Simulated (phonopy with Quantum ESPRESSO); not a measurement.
# How the atoms of MoS₃ vibrate

MoS₃ (space group Pm3̄m, No. 221); a = 4.604 Å. Drawn is one of the zone-centre modes. The arrows give direction and relative size of each atom's displacement. Modes computed with LDA in Quantum ESPRESSO and phonopy from the forces in 1 × 1 × 1 supercells with displaced atoms (10 × 10 × 10 k-points for the unit cell).

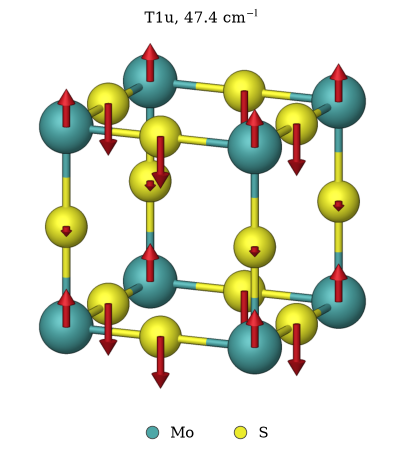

The T1u mode at 47.4 cm⁻¹ is threefold, so the motion can also point elsewhere; in it S has 56 % of the kinetic energy.

The structure was drawn up for calculations; no measured crystal of this kind stands behind it.

Measured cost: 2.1 min on 4 threads of Arm Neoverse V1, shared host (Quantum ESPRESSO, forces on displaced supercells, LDA, MoS3, 4 atoms, k-mesh 10×10×10, supercell 1×1×1).

[This study's Quantum ESPRESSO runs used version 7.5.]
